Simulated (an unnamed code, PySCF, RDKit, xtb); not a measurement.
**Which structure has the formula CH3F2Si+?**

Only the formula CH3F2Si+ is given (charge +1). Aim: find the structure of lowest free energy at 400 K, then its properties.

Plan: many cheap relaxations first (GFN2-xTB), then density-functional screening, relaxation at B3LYP/6-31G*, vibrations and a final energy. The numbers are computed, not measured.

7 further runs of the same task are left out: 7 set aside as unsound or not needed.

### 1 Candidates

All bonding patterns within simple valence rules are listed by program: one Lewis structure each, at most two rings and one unusual centre or charged pair. O–O, O–halogen and N–halogen bonds and N–N–N chains are not drawn. That gives 6 candidates.

```csv
label,SMILES,spin
c181,C[Si+](F)F,singlet
c300,F[C+](F)[SiH3],singlet
c370,FC(F)[SiH2+],singlet
c657,[CH2+][SiH](F)F,singlet
c903,FC[SiH+]F,singlet
c952,F[CH+][SiH2]F,singlet
```

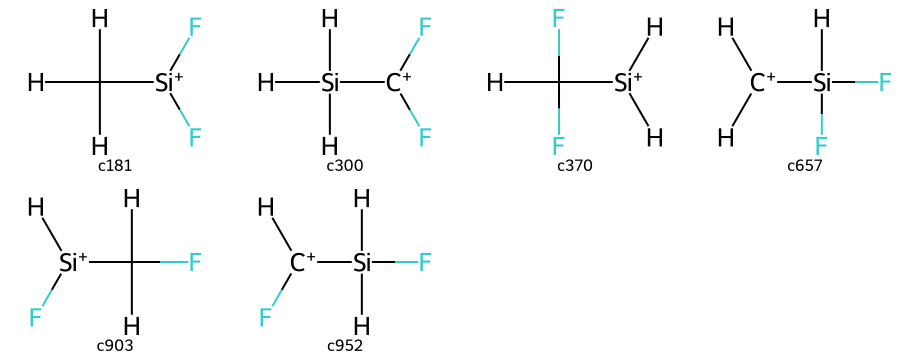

Structural formulas of the candidates.

Candidates are built by distance geometry, with a force field where one applies, in up to four conformers (letters a to d). 10 starts with atoms placed at random are added, to find patterns that the rules miss.

### 2 Search with GFN2-xTB

All 17 starts are relaxed the same way. One of them, c396 (atoms placed at random), in full:

The input, start.xyz:

```xyz
7
c396
C      0.731540     0.233160     0.213990
F     -0.565310    -0.703500    -1.503230
F      1.500650    -0.757110     0.885660
Si     0.382140    -2.013760     0.152810
H     -0.711900    -1.053490     0.948800
H      0.299640    -0.267810     1.050570
H     -0.286230     1.148470    -0.289240
```

Run with:

```console
xtb start.xyz --gfn 2 --opt --chrg 1
```

Log, cut to the lines that bear on the results:

```text
* xtb version 6.7.1
[...]
          :  # basis functions                  25          :
[...]
          :  # electrons                        24          :
[...]
          :  Hamiltonian                  GFN2-xTB          :
[...]
          :  net charge                          1          :
          :  unpaired electrons                  0          :
[...]
   *** convergence criteria satisfied after 18 iterations ***
[...]
   *** GEOMETRY OPTIMIZATION CONVERGED AFTER 43 ITERATIONS ***
[...]
   *** convergence criteria satisfied after 3 iterations ***
[...]
         ::                     SUMMARY                     ::
         :::::::::::::::::::::::::::::::::::::::::::::::::::::
         :: total energy             -14.420150208559 Eh    ::
         :: gradient norm              0.000833560845 Eh/a0 ::
         :: HOMO-LUMO gap              3.420036546737 eV    ::
         ::.................................................::
         :: SCC energy               -14.493515045054 Eh    ::
         :: -> isotropic ES            0.124277242304 Eh    ::
         :: -> anisotropic ES         -0.001108444814 Eh    ::
         :: -> anisotropic XC         -0.005434234938 Eh    ::
         :: -> dispersion             -0.002400866495 Eh    ::
         :: repulsion energy           0.073364836495 Eh    ::
         :: add. restraining           0.000000000000 Eh    ::
         :: total charge               1.000000000000 e     ::
         :::::::::::::::::::::::::::::::::::::::::::::::::::::
[...]
        12        2.0000           -0.6719530             -18.2848 (HOMO)
        13                         -0.5462690             -14.8647 (LUMO)
[...]
     #   Z          covCN         q      C6AA      α(0)
     1   6          3.554     0.017    21.229     6.729
     2   9          0.705    -0.069     9.974     3.729
     3   9          1.336    -0.130    10.526     3.834
     4  14          1.262     0.778   193.346    30.059
     5   1          0.925     0.133     1.514     1.924
     6   1          0.925     0.140     1.461     1.890
     7   1          0.925     0.130     1.536     1.938
[...]
     #   Z sym  total        # sym  WBO       # sym  WBO       # sym  WBO
 ---------------------------------------------------------------------------
     1   6      3.749 --     7      0.974     5      0.973     6      0.970
                             3      0.811
     2   9      1.495 --     4      1.467
     3   9      1.335 --     1      0.811     4      0.476
     4  14      1.969 --     2      1.467     3      0.476
     5   1      0.982 --     1      0.973
     6   1      0.980 --     1      0.970
     7   1      0.983 --     1      0.974
 ---------------------------------------------------------------------------
[...]
molecular dipole:
                 x           y           z       tot (Debye)
 q only:        0.977      -2.840      -0.620
   full:        0.854      -2.738      -0.714       7.513
molecular quadrupole (traceless):
[...]
          | TOTAL ENERGY              -14.420150208559 Eh   |
          | GRADIENT NORM               0.000833560845 Eh/α |
          | HOMO-LUMO GAP               3.420036546737 eV   |
           -------------------------------------------------
[...]
```

### 3 What the search left

16 of the 17 relaxations converged; 8 ended on a minimum already found. 8 distinct structures remain:

```csv
label,start,SMILES after,spin,energy (kcal/mol),note
c181a,drawn and random,C[Si+](F)F,singlet,0.0,
c491,random and drawn,FC[SiH+]F,singlet,42.4,
c479,random,[CH3][F][Si][F] ‡,singlet,46.6,
c370a,drawn,FC(F)[SiH2+],singlet,83.6,
c900,random and drawn,F[CH+][SiH2]F,singlet,86.3,
c300a,drawn,F[C+](F)[SiH3],singlet,112.5,
c856,random,[CH][SiH][F].[FH] ‡,singlet,130.1,fell apart
c920,random,[FH].[F][C][SiH2] ‡,singlet,148.7,fell apart
```

‡ marks the bonded skeleton alone, with all bonds drawn single: no Lewis structure was assigned that passes a check against the bond lengths.

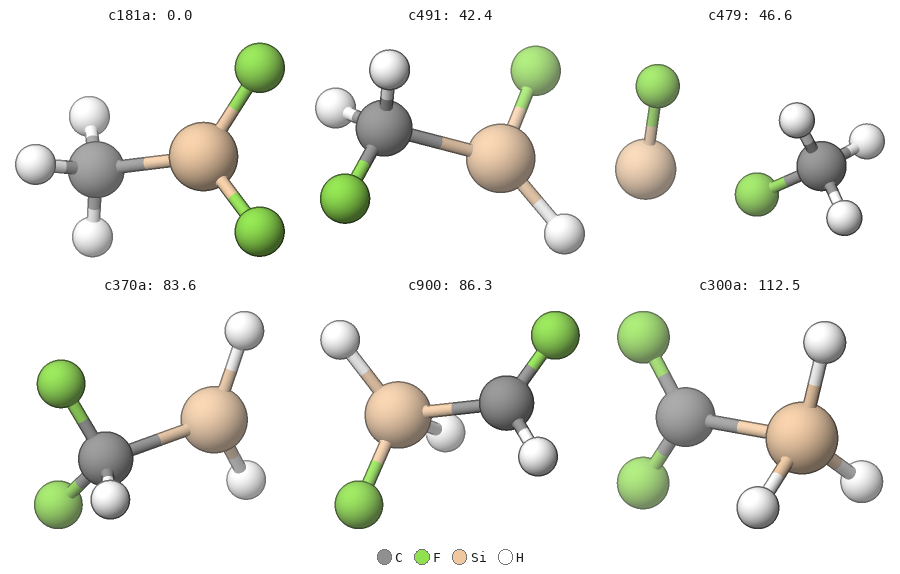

The 6 lowest minima that did not fall apart, with their GFN2-xTB energies in kcal/mol.

### 4 Second filter: single points

A choice of the minima (the low ones first, few conformers of a pattern, up to a cap) and the lowest that fell apart get a single point at r2SCAN-D4/def2-SVP on the tight-binding geometry, and one at HF/STO-3G for comparison. The lowest singlets are also tried as triplets at the same geometry (label ending in t). The first, c181a:

The input, input.yaml:

```yaml
basis:
  gaussian:
    orbitals: def2-SVP
crystal:
  periodic: [false, false, false]
  atoms:
    - symbol: C
      position_ang: [0.179938, -0.933204, 0.679254]
    - symbol: F
      position_ang: [-1.506232, 0.843045, -1.164950]
    - symbol: F
      position_ang: [-1.816521, -1.544287, -1.564818]
    - symbol: Si
      position_ang: [-1.027867, -0.550612, -0.662054]
    - symbol: H
      position_ang: [1.199628, -1.053804, 0.289045]
    - symbol: H
      position_ang: [0.218703, -0.129209, 1.426515]
    - symbol: H
      position_ang: [-0.073082, -1.870743, 1.192505]
total_charge: 1
hamiltonian:
  xc: {name: r2SCAN}
  dispersion: d4
scf:
  lower_state_search: "off"
```

Run with:

```console
dft run input.yaml --threads 1 --pin off --max-ram 2610MiB --events-out events.jsonl --progress --plain --runs-dir runs
```

Log, cut to the lines that bear on the results:

```text
Warning: RAYON_NUM_THREADS=1 ignored (pool sized by the plan → 1); use --threads N
Functional definition: r2SCAN
  name "r2SCAN"
[...]
824 factors; their error is unknown
[...]
mean field -14380.23081616 eV, -528.4637352234 hartree, gradient 2.4e-6 eV, S^2 0.000000; 0 other end points of the search recorded, 0 dependent functions left out
reference -14380.23082347 eV, -528.4637354920 hartree; 20, 20 occupied and 55, 55 virtual orbitals, 824 factors
Total energy: -14380.25194748 eV, -528.4645117851 hartree
Checks for a lower state left out: stability, starts, cluster_reference, orbital_swaps, neighbouring_geometries, increment
```

Run time: 2.8 s. Hardware: 1 thread of Arm Neoverse N1, shared host.

Relative energies in kcal/mol, each column from its lowest structure that stays in one piece:

```csv
label,SMILES,spin,GFN2-xTB,HF/STO-3G,r2SCAN-D4/def2-SVP
c181a,C[Si+](F)F,singlet,0.0,0.0,0.0
c479,[CH3][F][Si][F] ‡,singlet,46.6,1.8,45.4
c491,FC[SiH+]F,singlet,42.4,37.8,63.1
c370a,FC(F)[SiH2+],singlet,83.6,66.0,108.9
c479t,[CH3][F][Si][F] ‡,triplet,–,–,131.8
c856,[CH][SiH][F].[FH] ‡,singlet,130.1,150.9,140.8
c491t,FC[SiH+]F,triplet,–,–,160.4
c181at,C[Si+](F)F,triplet,–,–,165.4
```

‡ marks the bonded skeleton alone, with all bonds drawn single: no Lewis structure was assigned that passes a check against the bond lengths.

### 5 Third filter: density-functional geometries

3 candidates are relaxed at B3LYP/6-31G* (chosen among the lowest in one piece). The first, c181a:

The input, input.yaml:

```yaml
basis:
  gaussian:
    orbitals: 6-31G_st_-spherical.json
crystal:
  periodic: [false, false, false]
  atoms:
    - {symbol: C, position_ang: [0.179938, -0.933204, 0.679254]}
    - {symbol: F, position_ang: [-1.506232, 0.843045, -1.164950]}
    - {symbol: F, position_ang: [-1.816521, -1.544287, -1.564818]}
    - {symbol: Si, position_ang: [-1.027867, -0.550612, -0.662054]}
    - {symbol: H, position_ang: [1.199628, -1.053804, 0.289045]}
    - {symbol: H, position_ang: [0.218703, -0.129209, 1.426515]}
    - {symbol: H, position_ang: [-0.073082, -1.870743, 1.192505]}
total_charge: 1
hamiltonian:
  xc: {name: B3LYP}
scf:
  lower_state_search: "off"
relax:
  f_tol: 0.003
```

The basis set 6-31G* is read from a file made from the Basis Set Exchange's data (not shown).

Run with:

```console
dft run input.yaml --threads 1 --pin off --max-ram 2610MiB --events-out events.jsonl --progress --plain --runs-dir runs
```

Log, cut to the lines that bear on the results:

```text
Warning: RAYON_NUM_THREADS=1 ignored (pool sized by the plan → 1); use --threads N
[...]
Functional definition: B3LYP
  name "B3LYP"
[...]
713 factors; integrals over basis functions are off by at most 4.2e-4 eV
[...]
mean field -14391.45984886 eV, -528.8763945638 hartree, gradient 7.1e-6 eV, S^2 0.000000; 0 other end points of the search recorded, 0 dependent functions left out
[...]
reference -14391.46004851 eV, -528.8764019008 hartree; 20, 20 occupied and 46, 46 virtual orbitals, 713 factors
relax step   1: F+E_penalty+E_count = -14391.45984886 eV  Δ(F+E_penalty+E_count) = +0.000e0 eV  max|allowed force component| = 7.582e-1 eV/Å  Δτ_max = 0.0000 Å  (13 SCF iters, accepted)
[...]
relax step   7: F+E_penalty+E_count = -14391.59228624 eV  Δ(F+E_penalty+E_count) = -6.050e-6 eV  max|allowed force component| = 4.344e-3 eV/Å  Δτ_max = 0.0014 Å  (13 SCF iters, accepted)
[...]
relax step   8: F+E_penalty+E_count = -14391.59228734 eV  Δ(F+E_penalty+E_count) = -1.099e-6 eV  max|allowed force component| = 6.667e-4 eV/Å  Δτ_max = 0.0003 Å  (12 SCF iters, accepted)
Total energy: -14391.59248610 eV, -528.8812688924 hartree
Atom 0 at     0.157321    -0.927458     0.667800 Å, force     0.000230     0.000199     0.000106 eV/Å
Atom 1 at    -1.418480     0.902702    -1.075559 Å, force     0.000046     0.000031     0.000101 eV/Å
Atom 2 at    -1.748923    -1.650306    -1.501130 Å, force    -0.000048     0.000015     0.000065 eV/Å
Atom 3 at    -1.034887    -0.549299    -0.661552 Å, force     0.000158    -0.000238    -0.000296 eV/Å
Atom 4 at     1.156583    -1.037670     0.220875 Å, force     0.000086    -0.000044    -0.000548 eV/Å
Atom 5 at     0.179911    -0.105349     1.391995 Å, force    -0.000366    -0.000630     0.000324 eV/Å
Atom 6 at    -0.116958    -1.871434     1.153068 Å, force    -0.000104     0.000667     0.000249 eV/Å
Dipole moment:     0.466277    -0.147992     0.515569 e Å
Checks for a lower state left out: stability, starts, cluster_reference, orbital_swaps, neighbouring_geometries, increment
```

Run time: 24 s. Hardware: 1 thread of Arm Neoverse N1, shared host.

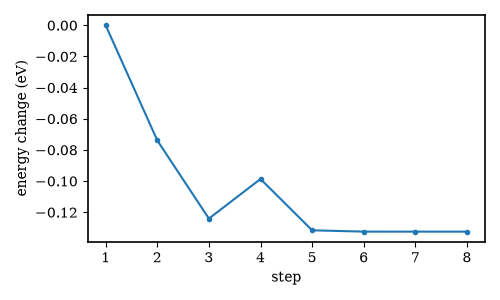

Energy along the run, all evaluated steps.

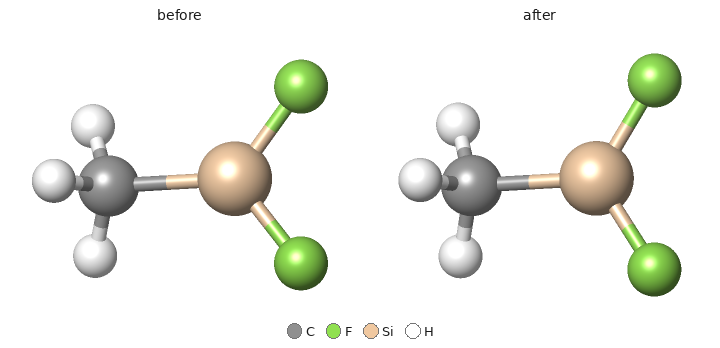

Before and after, at one scale.

After the run. Bond lengths: C1–Si4 1.825 Å, F2–Si4 1.558 Å, F3–Si4 1.558 Å, C1–H5 1.100 Å, C1–H6 1.096 Å, C1–H7 1.096 Å. Angles: C1–Si4–F2 123.2°, C1–Si4–F3 123.1°, F2–Si4–F3 113.7°, Si4–C1–H5 108.6°, Si4–C1–H6 109.8°, Si4–C1–H7 109.7°, H5–C1–H6 109.0°, H5–C1–H7 108.7°, H6–C1–H7 111.0°.

### 6 After refinement

```csv
label,spin,r2SCAN-D4/def2-SVP (kcal/mol),"B3LYP/6-31G*, relaxed (kcal/mol)",time
c181a,singlet,0.0,0.0,24 s
c479,singlet,45.4,36.8,49 s
c491,singlet,63.1,63.2,33 s
```

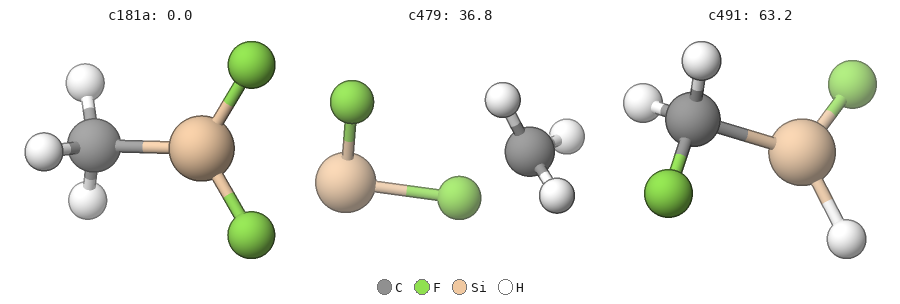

The relaxed structures, with energies at B3LYP/6-31G* in kcal/mol.

### 7 Vibrations and thermal terms

The lowest few in one piece go on as finalists. Harmonic vibrations at B3LYP/6-31G* test each finalist and give the zero-point energy and the thermal terms. The first, c181a:

The input, input.yaml:

```yaml
crystal:
  periodic: [false, false, false]
  atoms:
    - symbol: C
      position_ang: [0.157321, -0.927458, 0.667800]
    - symbol: F
      position_ang: [-1.418480, 0.902702, -1.075559]
    - symbol: F
      position_ang: [-1.748923, -1.650306, -1.501130]
    - symbol: Si
      position_ang: [-1.034887, -0.549299, -0.661552]
    - symbol: H
      position_ang: [1.156583, -1.037670, 0.220875]
    - symbol: H
      position_ang: [0.179911, -0.105349, 1.391995]
    - symbol: H
      position_ang: [-0.116958, -1.871434, 1.153068]
basis:
  gaussian:
    orbitals: 6-31G_st_-spherical.json
phonons: {}
scf:
  lower_state_search: off
hamiltonian:
  xc: {name: B3LYP}
total_charge: 1
```

The basis set 6-31G* is read from a file made from the Basis Set Exchange's data (not shown).

Run with:

```console
dft run input.yaml --threads 1 --pin off --max-ram 2610MiB --events-out events.jsonl --progress --plain --runs-dir runs
```

Log, cut to the lines that bear on the results:

```text
Warning: RAYON_NUM_THREADS=1 ignored (pool sized by the plan → 1); use --threads N
[... 2 set-up lines as earlier in the session ...]
[...]
711 factors; integrals over basis functions are off by at most 4.1e-4 eV
[...]
mean field -14391.59228564 eV, -528.8812615258 hartree, gradient 5.8e-6 eV, S^2 0.000000; 0 other end points of the search recorded, 0 dependent functions left out
[...]
reference -14391.59248443 eV, -528.8812688309 hartree; 20, 20 occupied and 46, 46 virtual orbitals, 711 factors
[...]
711 factors; integrals over basis functions are off by at most 4.1e-4 eV
mean field -14391.59215382 eV, -528.8812566814 hartree, gradient 1.3e-6 eV, S^2 0.000000; 0 other end points of the search recorded, 0 dependent functions left out
[...]
reference -14391.59235261 eV, -528.8812639867 hartree; 20, 20 occupied and 46, 46 virtual orbitals, 711 factors
[...]
711 factors; integrals over basis functions are off by at most 4.2e-4 eV
[...]
Total energy: -14391.59248443 eV, -528.8812688309 hartree
Atom 0 at     0.157321    -0.927458     0.667800 Å, force     0.000244     0.000186     0.000091 eV/Å
Atom 1 at    -1.418480     0.902702    -1.075559 Å, force     0.000045     0.000047     0.000099 eV/Å
Atom 2 at    -1.748923    -1.650306    -1.501130 Å, force    -0.000038     0.000018     0.000075 eV/Å
Atom 3 at    -1.034887    -0.549299    -0.661552 Å, force     0.000147    -0.000253    -0.000303 eV/Å
Atom 4 at     1.156583    -1.037670     0.220875 Å, force     0.000072    -0.000042    -0.000538 eV/Å
Atom 5 at     0.179911    -0.105349     1.391995 Å, force    -0.000366    -0.000631     0.000326 eV/Å
Atom 6 at    -0.116958    -1.871434     1.153068 Å, force    -0.000103     0.000675     0.000249 eV/Å
Dipole moment:     0.466277    -0.147992     0.515569 e Å
Vibrations: 9.18 221.09 263.00 316.29 658.86 834.60 857.10 1011.56 1129.46 1327.69 1438.48 1439.18 3041.34 3123.79 3159.22 cm⁻¹, zero-point energy 1.167364 eV
Checks for a lower state left out: stability, starts, cluster_reference, orbital_swaps, neighbouring_geometries, increment
```

It took 1.7 min on 1 thread of Arm Neoverse N1, shared host.

### 8 Thermal terms of the finalists

At 400 K and 1 atm, ideal gas, rigid rotor and harmonic oscillator:

```csv
label,SMILES,spin,point group,lowest mode (cm⁻¹),zero-point (kcal/mol),G − E (kcal/mol)
c181a,C[Si+](F)F,singlet,C1,9,26.9,-0.6
c479,[CH3][F][Si][F] ‡,singlet,Cs,56,27.2,0.1
c491,FC[SiH+]F,singlet,Cs,64,25.5,-0.6
```

‡ marks the bonded skeleton alone, with all bonds drawn single: no Lewis structure was assigned that passes a check against the bond lengths.

### 9 Energies at the top level

Each finalist gets a single point at CCSD(T)/def2-TZVP.

c181a, CCSD(T)/def2-TZVP:

input.yaml: that of step 7 with these lines changed.

```diff
@@ -18,9 +18,4 @@
 basis:
-  gaussian:
-    orbitals: 6-31G_st_-spherical.json
-phonons: {}
-scf:
-  lower_state_search: off
-hamiltonian:
-  xc: {name: B3LYP}
+  gaussian: {orbitals: def2-TZVP}
 total_charge: 1
+correlation: {method: ccsd_t, frozen_orbitals: {F: 1, C: 1, H: 0, Si: 5}}
```

Run with:

```console
dft run input.yaml --threads 1 --pin off --max-ram 2610MiB --events-out events.jsonl --progress --plain --runs-dir runs
```

Log, cut to the lines that bear on the results:

```text
Warning: RAYON_NUM_THREADS=1 ignored (pool sized by the plan → 1); use --threads N
Functional definition: HF
  name "HF"
[...]
977 factors; integrals over basis functions are off by at most 1.2e-3 eV
[...]
mean field -14350.71061280 eV, -527.3788877592 hartree, gradient 2.2e-6 eV, S^2 0.000000; 0 other end points of the search recorded, 0 dependent functions left out
8 core orbitals not correlated: weight in the atoms' cores, before any rotation towards them, 1.000 or more for the frozen orbitals, at most 0.000 for the correlated occupied ones
reference -14350.71061280 eV, -527.3788877592 hartree; 12, 12 occupied and 128, 128 virtual orbitals, 977 factors
second order -20.64181632 eV of doubles, -0.00000000 eV of singles
cycle   1  -20.59614536 eV  change    4.6e-2 eV  update   1.0e-1
[...]
cycle   9  -21.12801308 eV  change   -2.2e-5 eV  update   1.4e-5
perturbative correction -0.67596623 eV, -0.0248413006 hartree
Total energy: -14372.51459210 eV, -528.1801692195 hartree
```

It took 65 s on 1 thread of Arm Neoverse N1, shared host; peak memory 1 GiB.

### 10 c479 at CCSD(T)/def2-TZVP

The input, input.yaml:

```yaml
crystal:
  periodic: [false, false, false]
  atoms:
    - {symbol: C, position_ang: [1.106241, 0.390025, -0.737943]}
    - {symbol: F, position_ang: [1.548820, -0.802243, 0.103479]}
    - {symbol: F, position_ang: [-0.484134, -0.799903, 1.591770]}
    - {symbol: Si, position_ang: [0.796965, -1.740231, 1.571344]}
    - {symbol: H, position_ang: [0.146343, 0.691777, -0.328185]}
    - {symbol: H, position_ang: [1.058209, -0.019506, -1.743350]}
    - {symbol: H, position_ang: [1.906237, 1.110101, -0.588436]}
basis:
  gaussian: {orbitals: def2-TZVP}
correlation: {method: ccsd_t, frozen_orbitals: {F: 1, C: 1, H: 0, Si: 5}}
total_charge: 1
```

Run with:

```console
dft run input.yaml --threads 1 --pin off --max-ram 2610MiB --events-out events.jsonl --progress --plain --runs-dir runs
```

Log, cut to the lines that bear on the results:

```text
Warning: RAYON_NUM_THREADS=1 ignored (pool sized by the plan → 1); use --threads N
[... 2 set-up lines as earlier in the session ...]
[...]
980 factors; integrals over basis functions are off by at most 1.2e-3 eV
[...]
mean field -14348.71958322 eV, -527.3057187719 hartree, gradient 2.8e-6 eV, S^2 0.000000; 0 other end points of the search recorded, 0 dependent functions left out
8 core orbitals not correlated: weight in the atoms' cores, before any rotation towards them, 1.000 or more for the frozen orbitals, at most 0.000 for the correlated occupied ones
reference -14348.71958322 eV, -527.3057187719 hartree; 12, 12 occupied and 128, 128 virtual orbitals, 980 factors
second order -20.34459539 eV of doubles, -0.00000000 eV of singles
cycle   1  -20.42869792 eV  change   -8.4e-2 eV  update   1.1e-1
[...]
cycle  10  -21.07579710 eV  change   -4.0e-6 eV  update   6.9e-6
perturbative correction -0.66986717 eV, -0.0246171645 hartree
Total energy: -14370.46524750 eV, -528.1048571943 hartree
```

Run time: 68 s. Hardware: 1 thread of Arm Neoverse N1, shared host; peak memory 1 GiB.

### 11 The ranking

Energies in kcal/mol from c181a; G adds the thermal terms to the CCSD(T)/def2-TZVP energy. The columns left of the relaxed level are at the tight-binding geometries.

```csv
label,SMILES,spin,GFN2-xTB,HF/STO-3G,r2SCAN-D4/def2-SVP,B3LYP/6-31G*,HF/def2-TZVP,MP2/def2-TZVP,CCSD(T)/def2-TZVP,G,share at equilibrium,T1
c181a,C[Si+](F)F,singlet,0.0,0.0,0.0,0.0,0.0,0.0,0.0,0.0,100.0 %,0.014
c479,[CH3][F][Si][F] ‡,singlet,46.6,1.8,45.4,36.8,45.9,52.8,47.3,48.0,< 0.1 %,0.014
c491,FC[SiH+]F,singlet,42.4,37.8,63.1,63.2,66.1,71.4,68.3,68.3,< 0.1 %,0.014
```

‡ marks the bonded skeleton alone, with all bonds drawn single: no Lewis structure was assigned that passes a check against the bond lengths.

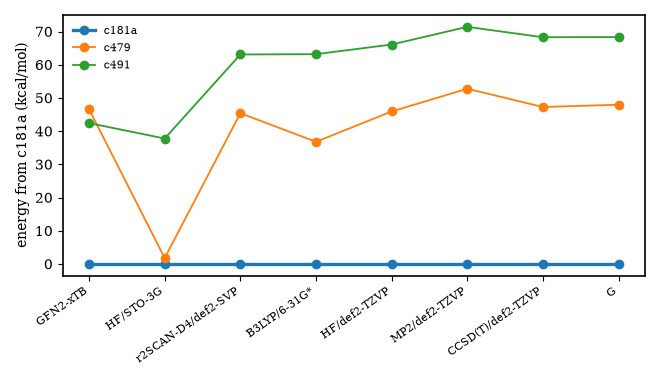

The finalists at each level, measured from c181a.

Lowest found: c181a, `C[Si+](F)F`, a singlet of point group C1. Bond lengths: C1–Si4 1.825 Å, F2–Si4 1.558 Å, F3–Si4 1.558 Å, C1–H5 1.100 Å, C1–H6 1.096 Å, C1–H7 1.096 Å. Angles: C1–Si4–F2 123.2°, C1–Si4–F3 123.1°, F2–Si4–F3 113.7°, Si4–C1–H5 108.6°, Si4–C1–H6 109.8°, Si4–C1–H7 109.7°, H5–C1–H6 109.0°, H5–C1–H7 108.7°, H6–C1–H7 111.0°.

```xyz
7

C     0.1573   -0.9275    0.6678
F    -1.4185    0.9027   -1.0756
F    -1.7489   -1.6503   -1.5011
Si   -1.0349   -0.5493   -0.6616
H     1.1566   -1.0377    0.2209
H     0.1799   -0.1053    1.3920
H    -0.1170   -1.8714    1.1531
```

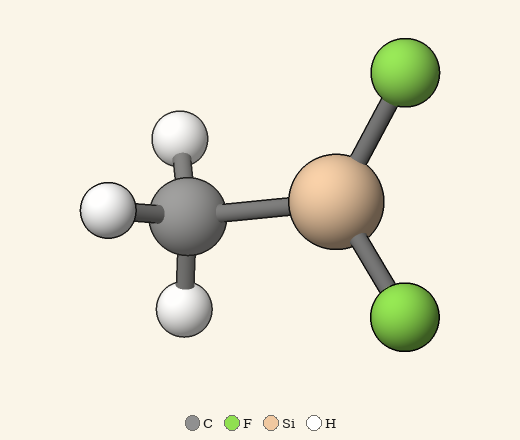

The lowest structure found, seen from a chosen angle (carbon grey, fluorine green, silicon light orange, hydrogen white).

(Part 1 of 2 ends here.)
